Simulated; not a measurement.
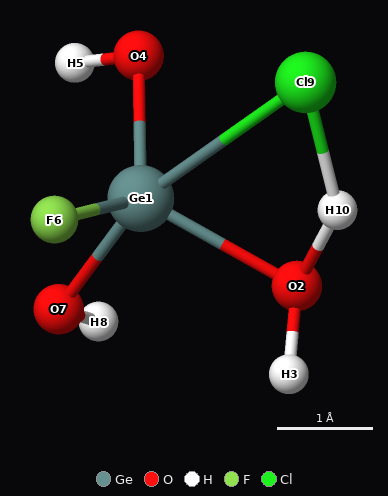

*The structure as given in the input (ball-and-stick view, seen at a tilt; atoms are numbered from 1 in the order of the input). Sticks mark near contacts.*

Bond lengths as drawn: Cl–Ge 2.62 Å, Cl–H 1.54 Å, F–Ge 1.72 Å, Ge–O 1.75 to 1.88 Å and H–O 0.96 to 1.21 Å.

## GeH$_{4}$ClO$_{3}$F: molecular dynamics (part 1 of 3)

System: GeH$_{4}$ClO$_{3}$F.
Method: RKS PBE0-D4/def2-SVP.

It belongs to a series of runs on one base structure; here: dynamics from the highest image of the converged band. Figures and captions count atoms from 1; the log counts them from 0 in places.

## The input
```yaml
crystal:
  periodic: [false, false, false]
  atoms:
    - { symbol: Ge, position_ang: [0.136975, 0.060933, 0.06708] }
    - { symbol: O, position_ang: [-0.153586, 0.137303, 1.926966] }
    - { symbol: H, position_ang: [-1.090277, 0.095871, 2.174031] }
    - { symbol: O, position_ang: [1.757979, -0.340537, -0.450744] }
    - { symbol: H, position_ang: [1.708181, -1.135576, -0.999958] }
    - { symbol: F, position_ang: [-0.844522, 1.17868, -0.787926] }
    - { symbol: O, position_ang: [-0.828825, -1.390929, -0.237347] }
    - { symbol: H, position_ang: [-0.514672, -2.157468, 0.25478] }
    - { symbol: Cl, position_ang: [1.262061, 2.172991, 1.123123] }
    - { symbol: H, position_ang: [0.416688, 1.20543, 1.974997] }
basis:
  gaussian: { orbitals: def2-SVP }
hamiltonian:
  xc: pbe0
  dispersion: d4
md:
  timestep: 0.5
  n_steps: 200
  ensemble: nve
  temperature: 100.0
  initial_velocities: maxwell_boltzmann
  seed: 2994
```

Hardware: 4 threads of Arm Neoverse V1, 24 GiB of memory available, shared host.

Run as:
```bash
dft run input.yaml --threads 4 --pin off --max-ram 5120MiB --backend cpu --events-out ev --progress --plain --runs-dir out
```

## Log
```
Engine: dft, aarch64-unknown-linux-gnu
Functional definition: PBE0
  parameter a = 0.25
  parameter kappa = 0.804
  parameter beta = 0.06672455060314922
  exchange = (1 - a)*pbe_x(kappa = kappa, mu = beta*pi^2/3) + a*exact_x
  correlation = pbe_c(beta = beta)
1281 factors; integrals over basis functions are off by at most 3.9e-4 eV
mean field evaluation 1: about -77918.1419 eV, gradient 7.8e1 eV
mean field evaluation 2: about -77906.0650 eV, gradient 1.2e2 eV
mean field evaluation 4: about -77928.2902 eV, gradient 3.0e0 eV
mean field evaluation 8: about -77928.3323 eV, gradient 4.2e-2 eV
mean field -77928.33232851 eV, -2863.8133913519 hartree, gradient 6.3e-5 eV, S^2 0.000000; 0 other end points of the search recorded, 0 dependent functions left out
the calculation of the forces begins
reference -77928.33235221 eV, -2863.8133922228 hartree; 43, 43 occupied and 83, 83 virtual orbitals, 1281 factors
md step     0: t =     0.00 fs  T =   100.0 K  F+E_penalty+E_count = -77928.53609148 eV  E_kin = 0.103408 eV  conserved = -77928.43268348 eV  (27 SCF iters)
these checks for a lower state are left out or cut short: starts, cluster_reference, orbital_swaps, neighbouring_geometries, increment
1281 factors; integrals over basis functions are off by at most 3.9e-4 eV
mean field evaluation 16: about -77928.3010 eV, gradient 7.8e-1 eV
mean field -77928.32917987 eV, -2863.8132756416 hartree, gradient 1.4e-5 eV, S^2 0.000000; 0 other end points of the search recorded, 0 dependent functions left out
the calculation of the forces begins
reference -77928.32920359 eV, -2863.8132765131 hartree; 43, 43 occupied and 83, 83 virtual orbitals, 1281 factors
md step     1: t =     0.50 fs  T =    97.1 K  F+E_penalty+E_count = -77928.53305202 eV  E_kin = 0.100435 eV  conserved = -77928.43261660 eV  (32 SCF iters)
[... from here on the SCF iterations and repeated set-up lines of each step are left out, up to the last step ...]
md step     2: t =     1.00 fs  T =    89.7 K  F+E_penalty+E_count = -77928.52513279 eV  E_kin = 0.092738 eV  conserved = -77928.43239493 eV  (31 SCF iters)
md step     3: t =     1.50 fs  T =    80.9 K  F+E_penalty+E_count = -77928.51582377 eV  E_kin = 0.083693 eV  conserved = -77928.43213118 eV  (25 SCF iters)
md step     4: t =     2.00 fs  T =    74.7 K  F+E_penalty+E_count = -77928.50919967 eV  E_kin = 0.077218 eV  conserved = -77928.43198139 eV  (25 SCF iters)
md step     5: t =     2.50 fs  T =    73.0 K  F+E_penalty+E_count = -77928.50755975 eV  E_kin = 0.075522 eV  conserved = -77928.43203748 eV  (25 SCF iters)
md step     6: t =     3.00 fs  T =    75.2 K  F+E_penalty+E_count = -77928.51005377 eV  E_kin = 0.077797 eV  conserved = -77928.43225683 eV  (25 SCF iters)
md step     7: t =     3.50 fs  T =    78.2 K  F+E_penalty+E_count = -77928.51332044 eV  E_kin = 0.080825 eV  conserved = -77928.43249570 eV  (31 SCF iters)
md step     8: t =     4.00 fs  T =    78.4 K  F+E_penalty+E_count = -77928.51363920 eV  E_kin = 0.081022 eV  conserved = -77928.43261671 eV  (31 SCF iters)
md step     9: t =     4.50 fs  T =    74.0 K  F+E_penalty+E_count = -77928.50904692 eV  E_kin = 0.076480 eV  conserved = -77928.43256740 eV  (31 SCF iters)
md step    10: t =     5.00 fs  T =    65.6 K  F+E_penalty+E_count = -77928.50020286 eV  E_kin = 0.067816 eV  conserved = -77928.43238734 eV  (31 SCF iters)
md step    11: t =     5.50 fs  T =    55.8 K  F+E_penalty+E_count = -77928.48983228 eV  E_kin = 0.057665 eV  conserved = -77928.43216694 eV  (25 SCF iters)
md step    12: t =     6.00 fs  T =    47.7 K  F+E_penalty+E_count = -77928.48134124 eV  E_kin = 0.049342 eV  conserved = -77928.43199930 eV  (25 SCF iters)
md step    13: t =     6.50 fs  T =    43.9 K  F+E_penalty+E_count = -77928.47734547 eV  E_kin = 0.045397 eV  conserved = -77928.43194827 eV  (25 SCF iters)
md step    14: t =     7.00 fs  T =    45.1 K  F+E_penalty+E_count = -77928.47864743 eV  E_kin = 0.046616 eV  conserved = -77928.43203175 eV  (25 SCF iters)
md step    15: t =     7.50 fs  T =    50.0 K  F+E_penalty+E_count = -77928.48394505 eV  E_kin = 0.051727 eV  conserved = -77928.43221792 eV  (25 SCF iters)
md step    16: t =     8.00 fs  T =    56.0 K  F+E_penalty+E_count = -77928.49034600 eV  E_kin = 0.057914 eV  conserved = -77928.43243155 eV  (25 SCF iters)
md step    17: t =     8.50 fs  T =    60.0 K  F+E_penalty+E_count = -77928.49457073 eV  E_kin = 0.061995 eV  conserved = -77928.43257537 eV  (31 SCF iters)
md step    18: t =     9.00 fs  T =    59.9 K  F+E_penalty+E_count = -77928.49448162 eV  E_kin = 0.061914 eV  conserved = -77928.43256733 eV  (31 SCF iters)
md step    19: t =     9.50 fs  T =    56.0 K  F+E_penalty+E_count = -77928.49031126 eV  E_kin = 0.057917 eV  conserved = -77928.43239382 eV  (28 SCF iters)
md step    20: t =    10.00 fs  T =    50.9 K  F+E_penalty+E_count = -77928.48481664 eV  E_kin = 0.052678 eV  conserved = -77928.43213901 eV  (31 SCF iters)
md step    21: t =    10.50 fs  T =    48.3 K  F+E_penalty+E_count = -77928.48194576 eV  E_kin = 0.049992 eV  conserved = -77928.43195419 eV  (25 SCF iters)
md step    22: t =    11.00 fs  T =    50.8 K  F+E_penalty+E_count = -77928.48453210 eV  E_kin = 0.052571 eV  conserved = -77928.43196077 eV  (25 SCF iters)
md step    23: t =    11.50 fs  T =    58.3 K  F+E_penalty+E_count = -77928.49247744 eV  E_kin = 0.060319 eV  conserved = -77928.43215804 eV  (31 SCF iters)
md step    24: t =    12.00 fs  T =    68.0 K  F+E_penalty+E_count = -77928.50277424 eV  E_kin = 0.070352 eV  conserved = -77928.43242183 eV  (31 SCF iters)
md step    25: t =    12.50 fs  T =    76.2 K  F+E_penalty+E_count = -77928.51136419 eV  E_kin = 0.078765 eV  conserved = -77928.43259904 eV  (31 SCF iters)
md step    26: t =    13.00 fs  T =    80.1 K  F+E_penalty+E_count = -77928.51546070 eV  E_kin = 0.082854 eV  conserved = -77928.43260702 eV  (31 SCF iters)
md step    27: t =    13.50 fs  T =    79.7 K  F+E_penalty+E_count = -77928.51486155 eV  E_kin = 0.082399 eV  conserved = -77928.43246225 eV  (31 SCF iters)
md step    28: t =    14.00 fs  T =    76.9 K  F+E_penalty+E_count = -77928.51175460 eV  E_kin = 0.079507 eV  conserved = -77928.43224744 eV  (31 SCF iters)
md step    29: t =    14.50 fs  T =    74.9 K  F+E_penalty+E_count = -77928.50946498 eV  E_kin = 0.077405 eV  conserved = -77928.43206044 eV  (31 SCF iters)
md step    30: t =    15.00 fs  T =    76.3 K  F+E_penalty+E_count = -77928.51091911 eV  E_kin = 0.078943 eV  conserved = -77928.43197602 eV  (31 SCF iters)
md step    31: t =    15.50 fs  T =    82.6 K  F+E_penalty+E_count = -77928.51744860 eV  E_kin = 0.085423 eV  conserved = -77928.43202554 eV  (31 SCF iters)
md step    32: t =    16.00 fs  T =    92.9 K  F+E_penalty+E_count = -77928.52828497 eV  E_kin = 0.096095 eV  conserved = -77928.43218996 eV  (31 SCF iters)
md step    33: t =    16.50 fs  T =   104.9 K  F+E_penalty+E_count = -77928.54086795 eV  E_kin = 0.108463 eV  conserved = -77928.43240460 eV  (31 SCF iters)
md step    34: t =    17.00 fs  T =   115.4 K  F+E_penalty+E_count = -77928.55189021 eV  E_kin = 0.119316 eV  conserved = -77928.43257383 eV  (31 SCF iters)
md step    35: t =    17.50 fs  T =   122.0 K  F+E_penalty+E_count = -77928.55878753 eV  E_kin = 0.126178 eV  conserved = -77928.43260943 eV  (31 SCF iters)
md step    36: t =    18.00 fs  T =   124.4 K  F+E_penalty+E_count = -77928.56109373 eV  E_kin = 0.128616 eV  conserved = -77928.43247775 eV  (31 SCF iters)
md step    37: t =    18.50 fs  T =   124.4 K  F+E_penalty+E_count = -77928.56091181 eV  E_kin = 0.128674 eV  conserved = -77928.43223826 eV  (31 SCF iters)
md step    38: t =    19.00 fs  T =   125.6 K  F+E_penalty+E_count = -77928.56194643 eV  E_kin = 0.129914 eV  conserved = -77928.43203203 eV  (28 SCF iters)
md step    39: t =    19.50 fs  T =   130.9 K  F+E_penalty+E_count = -77928.56734320 eV  E_kin = 0.135346 eV  conserved = -77928.43199718 eV  (31 SCF iters)
md step    40: t =    20.00 fs  T =   140.7 K  F+E_penalty+E_count = -77928.57762014 eV  E_kin = 0.145455 eV  conserved = -77928.43216473 eV  (31 SCF iters)
md step    41: t =    20.50 fs  T =   152.6 K  F+E_penalty+E_count = -77928.59021052 eV  E_kin = 0.157779 eV  conserved = -77928.43243151 eV  (31 SCF iters)
md step    42: t =    21.00 fs  T =   162.8 K  F+E_penalty+E_count = -77928.60100734 eV  E_kin = 0.168369 eV  conserved = -77928.43263869 eV  (31 SCF iters)
md step    43: t =    21.50 fs  T =   168.3 K  F+E_penalty+E_count = -77928.60676428 eV  E_kin = 0.174084 eV  conserved = -77928.43268054 eV  (31 SCF iters)
md step    44: t =    22.00 fs  T =   168.5 K  F+E_penalty+E_count = -77928.60674629 eV  E_kin = 0.174193 eV  conserved = -77928.43255329 eV  (31 SCF iters)
md step    45: t =    22.50 fs  T =   164.9 K  F+E_penalty+E_count = -77928.60284990 eV  E_kin = 0.170518 eV  conserved = -77928.43233173 eV  (31 SCF iters)
md step    46: t =    23.00 fs  T =   160.9 K  F+E_penalty+E_count = -77928.59848463 eV  E_kin = 0.166368 eV  conserved = -77928.43211698 eV  (31 SCF iters)
md step    47: t =    23.50 fs  T =   159.6 K  F+E_penalty+E_count = -77928.59699552 eV  E_kin = 0.165002 eV  conserved = -77928.43199329 eV  (31 SCF iters)
md step    48: t =    24.00 fs  T =   162.8 K  F+E_penalty+E_count = -77928.60032207 eV  E_kin = 0.168319 eV  conserved = -77928.43200342 eV  (31 SCF iters)
md step    49: t =    24.50 fs  T =   170.4 K  F+E_penalty+E_count = -77928.60830771 eV  E_kin = 0.176168 eV  conserved = -77928.43214003 eV  (31 SCF iters)
md step    50: t =    25.00 fs  T =   180.3 K  F+E_penalty+E_count = -77928.61881737 eV  E_kin = 0.186469 eV  conserved = -77928.43234826 eV  (31 SCF iters)
md step    51: t =    25.50 fs  T =   189.6 K  F+E_penalty+E_count = -77928.62861974 eV  E_kin = 0.196080 eV  conserved = -77928.43253989 eV  (31 SCF iters)
md step    52: t =    26.00 fs  T =   195.5 K  F+E_penalty+E_count = -77928.63478606 eV  E_kin = 0.202163 eV  conserved = -77928.43262278 eV  (31 SCF iters)
md step    53: t =    26.50 fs  T =   196.9 K  F+E_penalty+E_count = -77928.63611661 eV  E_kin = 0.203572 eV  conserved = -77928.43254499 eV  (31 SCF iters)
md step    54: t =    27.00 fs  T =   194.9 K  F+E_penalty+E_count = -77928.63390199 eV  E_kin = 0.201565 eV  conserved = -77928.43233730 eV  (31 SCF iters)
md step    55: t =    27.50 fs  T =   192.7 K  F+E_penalty+E_count = -77928.63139479 eV  E_kin = 0.199277 eV  conserved = -77928.43211758 eV  (31 SCF iters)
md step    56: t =    28.00 fs  T =   193.4 K  F+E_penalty+E_count = -77928.63198253 eV  E_kin = 0.199954 eV  conserved = -77928.43202805 eV  (31 SCF iters)
md step    57: t =    28.50 fs  T =   198.2 K  F+E_penalty+E_count = -77928.63705462 eV  E_kin = 0.204925 eV  conserved = -77928.43212958 eV  (28 SCF iters)
md step    58: t =    29.00 fs  T =   205.7 K  F+E_penalty+E_count = -77928.64509481 eV  E_kin = 0.212743 eV  conserved = -77928.43235144 eV  (31 SCF iters)
md step    59: t =    29.50 fs  T =   212.9 K  F+E_penalty+E_count = -77928.65273913 eV  E_kin = 0.220194 eV  conserved = -77928.43254545 eV  (31 SCF iters)
md step    60: t =    30.00 fs  T =   217.0 K  F+E_penalty+E_count = -77928.65699583 eV  E_kin = 0.224399 eV  conserved = -77928.43259707 eV  (31 SCF iters)
md step    61: t =    30.50 fs  T =   217.1 K  F+E_penalty+E_count = -77928.65701091 eV  E_kin = 0.224521 eV  conserved = -77928.43249027 eV  (31 SCF iters)
md step    62: t =    31.00 fs  T =   214.8 K  F+E_penalty+E_count = -77928.65437043 eV  E_kin = 0.222076 eV  conserved = -77928.43229478 eV  (31 SCF iters)
md step    63: t =    31.50 fs  T =   212.7 K  F+E_penalty+E_count = -77928.65207349 eV  E_kin = 0.219963 eV  conserved = -77928.43211034 eV  (31 SCF iters)
md step    64: t =    32.00 fs  T =   213.7 K  F+E_penalty+E_count = -77928.65298268 eV  E_kin = 0.220963 eV  conserved = -77928.43201996 eV  (31 SCF iters)
md step    65: t =    32.50 fs  T =   219.0 K  F+E_penalty+E_count = -77928.65852188 eV  E_kin = 0.226463 eV  conserved = -77928.43205935 eV  (31 SCF iters)
md step    66: t =    33.00 fs  T =   228.1 K  F+E_penalty+E_count = -77928.66808117 eV  E_kin = 0.235867 eV  conserved = -77928.43221462 eV  (31 SCF iters)
md step    67: t =    33.50 fs  T =   238.7 K  F+E_penalty+E_count = -77928.67923297 eV  E_kin = 0.246806 eV  conserved = -77928.43242707 eV  (31 SCF iters)
md step    68: t =    34.00 fs  T =   247.6 K  F+E_penalty+E_count = -77928.68866415 eV  E_kin = 0.256054 eV  conserved = -77928.43261030 eV  (31 SCF iters)
md step    69: t =    34.50 fs  T =   252.3 K  F+E_penalty+E_count = -77928.69354923 eV  E_kin = 0.260873 eV  conserved = -77928.43267658 eV  (31 SCF iters)
md step    70: t =    35.00 fs  T =   251.8 K  F+E_penalty+E_count = -77928.69292067 eV  E_kin = 0.260346 eV  conserved = -77928.43257469 eV  (31 SCF iters)
md step    71: t =    35.50 fs  T =   247.7 K  F+E_penalty+E_count = -77928.68843490 eV  E_kin = 0.256095 eV  conserved = -77928.43233996 eV  (31 SCF iters)
md step    72: t =    36.00 fs  T =   243.5 K  F+E_penalty+E_count = -77928.68387827 eV  E_kin = 0.251810 eV  conserved = -77928.43206827 eV  (31 SCF iters)
md step    73: t =    36.50 fs  T =   243.2 K  F+E_penalty+E_count = -77928.68343242 eV  E_kin = 0.251510 eV  conserved = -77928.43192239 eV  (31 SCF iters)
md step    74: t =    37.00 fs  T =   248.8 K  F+E_penalty+E_count = -77928.68931698 eV  E_kin = 0.257324 eV  conserved = -77928.43199326 eV  (31 SCF iters)
md step    75: t =    37.50 fs  T =   259.4 K  F+E_penalty+E_count = -77928.70044698 eV  E_kin = 0.268208 eV  conserved = -77928.43223870 eV  (31 SCF iters)
md step    76: t =    38.00 fs  T =   271.3 K  F+E_penalty+E_count = -77928.71307055 eV  E_kin = 0.280557 eV  conserved = -77928.43251389 eV  (28 SCF iters)
md step    77: t =    38.50 fs  T =   280.7 K  F+E_penalty+E_count = -77928.72294726 eV  E_kin = 0.290273 eV  conserved = -77928.43267410 eV  (31 SCF iters)
md step    78: t =    39.00 fs  T =   285.2 K  F+E_penalty+E_count = -77928.72755200 eV  E_kin = 0.294891 eV  conserved = -77928.43266078 eV  (31 SCF iters)
md step    79: t =    39.50 fs  T =   284.8 K  F+E_penalty+E_count = -77928.72703840 eV  E_kin = 0.294532 eV  conserved = -77928.43250620 eV  (31 SCF iters)
md step    80: t =    40.00 fs  T =   281.9 K  F+E_penalty+E_count = -77928.72378166 eV  E_kin = 0.291486 eV  conserved = -77928.43229570 eV  (31 SCF iters)
md step    81: t =    40.50 fs  T =   279.4 K  F+E_penalty+E_count = -77928.72107215 eV  E_kin = 0.288953 eV  conserved = -77928.43211924 eV  (31 SCF iters)
md step    82: t =    41.00 fs  T =   280.1 K  F+E_penalty+E_count = -77928.72168995 eV  E_kin = 0.289648 eV  conserved = -77928.43204163 eV  (31 SCF iters)
md step    83: t =    41.50 fs  T =   285.1 K  F+E_penalty+E_count = -77928.72686181 eV  E_kin = 0.294774 eV  conserved = -77928.43208791 eV  (31 SCF iters)
md step    84: t =    42.00 fs  T =   293.6 K  F+E_penalty+E_count = -77928.73586163 eV  E_kin = 0.303624 eV  conserved = -77928.43223778 eV  (31 SCF iters)
md step    85: t =    42.50 fs  T =   303.6 K  F+E_penalty+E_count = -77928.74634723 eV  E_kin = 0.313919 eV  conserved = -77928.43242865 eV  (31 SCF iters)
md step    86: t =    43.00 fs  T =   312.2 K  F+E_penalty+E_count = -77928.75536672 eV  E_kin = 0.322794 eV  conserved = -77928.43257243 eV  (31 SCF iters)
md step    87: t =    43.50 fs  T =   317.3 K  F+E_penalty+E_count = -77928.76073993 eV  E_kin = 0.328149 eV  conserved = -77928.43259125 eV  (31 SCF iters)
md step    88: t =    44.00 fs  T =   318.9 K  F+E_penalty+E_count = -77928.76223839 eV  E_kin = 0.329773 eV  conserved = -77928.43246490 eV  (31 SCF iters)
md step    89: t =    44.50 fs  T =   318.7 K  F+E_penalty+E_count = -77928.76184099 eV  E_kin = 0.329578 eV  conserved = -77928.43226260 eV  (31 SCF iters)
md step    90: t =    45.00 fs  T =   319.6 K  F+E_penalty+E_count = -77928.76264002 eV  E_kin = 0.330524 eV  conserved = -77928.43211568 eV  (31 SCF iters)
md step    91: t =    45.50 fs  T =   323.7 K  F+E_penalty+E_count = -77928.76685087 eV  E_kin = 0.334722 eV  conserved = -77928.43212863 eV  (31 SCF iters)
md step    92: t =    46.00 fs  T =   330.7 K  F+E_penalty+E_count = -77928.77426085 eV  E_kin = 0.341967 eV  conserved = -77928.43229408 eV  (31 SCF iters)
md step    93: t =    46.50 fs  T =   338.3 K  F+E_penalty+E_count = -77928.78234627 eV  E_kin = 0.349850 eV  conserved = -77928.43249654 eV  (31 SCF iters)
md step    94: t =    47.00 fs  T =   343.7 K  F+E_penalty+E_count = -77928.78799210 eV  E_kin = 0.355388 eV  conserved = -77928.43260453 eV  (31 SCF iters)
md step    95: t =    47.50 fs  T =   345.2 K  F+E_penalty+E_count = -77928.78948364 eV  E_kin = 0.356924 eV  conserved = -77928.43255978 eV  (28 SCF iters)
md step    96: t =    48.00 fs  T =   343.3 K  F+E_penalty+E_count = -77928.78743255 eV  E_kin = 0.355035 eV  conserved = -77928.43239760 eV  (31 SCF iters)
md step    97: t =    48.50 fs  T =   340.5 K  F+E_penalty+E_count = -77928.78428614 eV  E_kin = 0.352079 eV  conserved = -77928.43220693 eV  (31 SCF iters)
md step    98: t =    49.00 fs  T =   339.3 K  F+E_penalty+E_count = -77928.78297223 eV  E_kin = 0.350893 eV  conserved = -77928.43207879 eV  (31 SCF iters)
md step    99: t =    49.50 fs  T =   341.8 K  F+E_penalty+E_count = -77928.78547486 eV  E_kin = 0.353405 eV  conserved = -77928.43207016 eV  (31 SCF iters)
md step   100: t =    50.00 fs  T =   347.9 K  F+E_penalty+E_count = -77928.79192613 eV  E_kin = 0.359738 eV  conserved = -77928.43218823 eV  (31 SCF iters)
md step   101: t =    50.50 fs  T =   356.0 K  F+E_penalty+E_count = -77928.80048559 eV  E_kin = 0.368095 eV  conserved = -77928.43239068 eV  (31 SCF iters)
md step   102: t =    51.00 fs  T =   363.0 K  F+E_penalty+E_count = -77928.80801838 eV  E_kin = 0.375422 eV  conserved = -77928.43259632 eV  (31 SCF iters)
md step   103: t =    51.50 fs  T =   366.2 K  F+E_penalty+E_count = -77928.81137857 eV  E_kin = 0.378667 eV  conserved = -77928.43271126 eV  (31 SCF iters)
md step   104: t =    52.00 fs  T =   363.8 K  F+E_penalty+E_count = -77928.80888449 eV  E_kin = 0.376220 eV  conserved = -77928.43266450 eV  (31 SCF iters)
md step   105: t =    52.50 fs  T =   356.8 K  F+E_penalty+E_count = -77928.80139032 eV  E_kin = 0.368938 eV  conserved = -77928.43245197 eV  (31 SCF iters)
md step   106: t =    53.00 fs  T =   348.3 K  F+E_penalty+E_count = -77928.79228679 eV  E_kin = 0.360124 eV  conserved = -77928.43216283 eV  (31 SCF iters)
md step   107: t =    53.50 fs  T =   342.5 K  F+E_penalty+E_count = -77928.78607765 eV  E_kin = 0.354126 eV  conserved = -77928.43195203 eV  (31 SCF iters)
md step   108: t =    54.00 fs  T =   342.4 K  F+E_penalty+E_count = -77928.78600544 eV  E_kin = 0.354057 eV  conserved = -77928.43194860 eV  (25 SCF iters)
md step   109: t =    54.50 fs  T =   348.1 K  F+E_penalty+E_count = -77928.79211659 eV  E_kin = 0.359958 eV  conserved = -77928.43215889 eV  (31 SCF iters)
```

Cost: the PBE0-D4/def2-SVP dynamics run behind this (10 atoms in its input) took 7.9 min (wall time) on 4 threads of Arm Neoverse V1. The machine was shared, so the time is rough. The program was a development build.
